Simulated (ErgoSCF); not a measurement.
# CH2OS (SMILES OC=S), run twice

Aim: the energy of CH2OS at OLYP/6-31+G* (spherical functions).

The calculation is run with ErgoSCF 3.8.

5 further runs of the same task are left out: 3 that didn't finish, 2 set aside as unsound or not needed.

## 1. The molecule

CH2OS: 5 atoms, total charge 0, spin state singlet. As SMILES, `OC=S`. The shape is that of a GFN2-xTB optimisation. This is one conformer, not always the lowest.

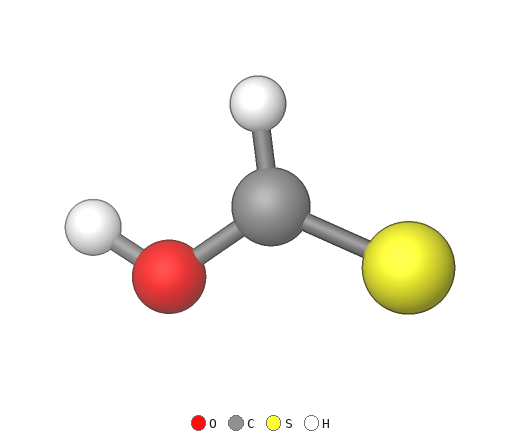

Viewed from a chosen angle; oxygen red, carbon grey, sulfur yellow, hydrogen white.

## 2. Try one

The input, ergo.in:

```
set_nthreads(1)
molecule_inline Angstrom
O     -0.960170    -0.252220     0.093160
C      0.342110     0.010200     0.078820
S      1.360770    -0.580020     1.179250
H     -1.448150     0.168350    -0.627470
H      0.705440     0.653690    -0.723760
EOF
scf.output_mulliken_pop = 1
basis = "6-31+G*"
tmpdir = "."
scf.max_number_of_iterations = 4
XC.type = "LMG"
scf.convergence_threshold = 1e-06
run "OLYP"
```

The basis set 6-31+G* is read from a file made from the Basis Set Exchange's data (not shown).

Run with:

```console
$ ergo ergo.in
```

Standard output:

```text
INMA ERGO version 3.8
[... 14 lines left out ...]
INDF Weighted mixed functional:
[... 20 lines left out ...]
INDE PURIFICATION CONVERGED after 32 iterations
[... 8 lines left out ...]
INDE PURIFICATION CONVERGED after 37 iterations
[... 9 lines left out ...]
INDE PURIFICATION CONVERGED after 41 iterations
[... 8 lines left out ...]
INSC SCF: dipole_moment_x [atomic units] =      11.05636277
[... 1 line left out ...]
INSC SCF: dipole_moment_z [atomic units] =       5.89322467
[... 6 lines left out ...]
INSC Sum of Mulliken atomic charges:      -0.0000000
```

On the terminal:

```text
Inline main molecule with 5 atoms.
```

Run time: 6.3 s. Hardware: 1 thread of Intel Xeon at 2.50GHz (Skylake/Cascade Lake), shared host; peak memory 0.27 GiB.

## 3. What went wrong

No converged result was reached.

What is wrong: the iteration cap is too low for convergence. To mend it: raise the iteration cap from 4.

## 4. Second attempt

The input, run.inp:

```
set_nthreads(1)
molecule_inline Angstrom
O  -0.960170 -0.252220 0.093160
C  0.342110 0.010200 0.078820
S  1.360770 -0.580020 1.179250
H  -1.448150 0.168350 -0.627470
H  0.705440 0.653690 -0.723760
EOF
scf.convergence_threshold = 1e-06
basis = "6-31+G*"
XC.type = "LMG"
scf.output_mulliken_pop = 1
tmpdir = "."
spin_polarization = 0
scf.max_number_of_iterations = 80
run "OLYP"
```

The basis set 6-31+G* is read from a file made from the Basis Set Exchange's data (not shown).

Run with:

```console
$ ergo run.inp
```

Standard output:

```text
[...]
INDF Weighted mixed functional:
[...]
INSC Energy   1 =       -229.20245283600
[...]
INDE PURIFICATION CONVERGED after 32 iterations
[...]
INDE PURIFICATION CONVERGED after 37 iterations
[...]
INDE PURIFICATION CONVERGED after 36 iterations
[...]
INDE PURIFICATION CONVERGED after 36 iterations
[...]
INDE E(LUMO) - E(HOMO) <=          0.13603623335 =          3.70173450683 eV
[...]
INSC Energy  30 =       -512.66854777001  ( diff     -0.000000000062073 )
[...]
RESC CONVERGED after  30 iterations.
RESC FINAL ENERGY:       -512.66854777001
[...]
INSC SCF: dipole_moment_x [atomic units] =      -0.73092565
INSC SCF: dipole_moment_y [atomic units] =       0.67137947
INSC SCF: dipole_moment_z [atomic units] =      -1.13718517
[...]
```

It took 49 s on 1 thread of Intel Xeon at 2.50GHz (Skylake/Cascade Lake), shared host; peak memory 0.27 GiB.

## 5. Summary of results

At OLYP/6-31+G* (spherical functions):

```
     quantity          value
 total energy  -512.66855 Eh
dipole moment         3.84 D
```
